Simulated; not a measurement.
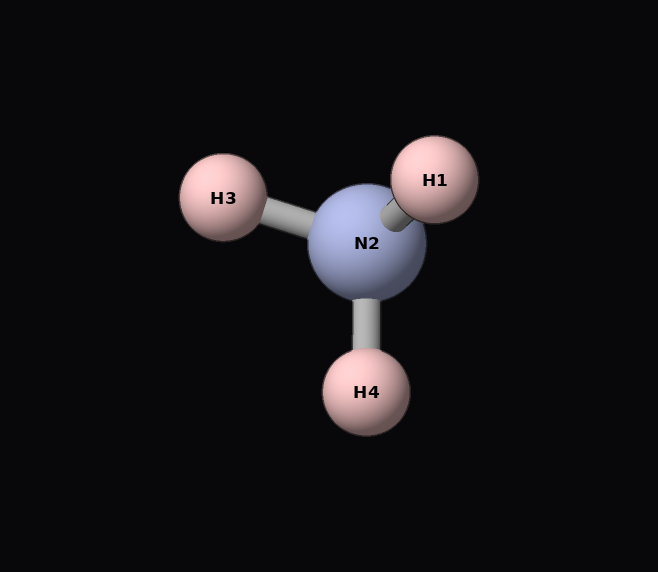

The questions are on Mulliken charges. Computed geometry: PBE0-D4/def2-TZVP optimisation. Method: RKS PBE0-D4/def2-TZVP.

Give the Mulliken charges atom by atom.

```tsv
atom	value (e)
H1	0.23
N2	−0.70
H3	0.23
H4	0.23
```

Mulliken values depend strongly on the basis set and can even reverse the polarity of a bond.

Run time: a run of the PBE0-D4/def2-TZVP relaxation behind this (4 atoms in its input) needed 0.86 s of wall time on 4 threads of Arm Neoverse V1. The host was shared with other jobs. The program was a development build.
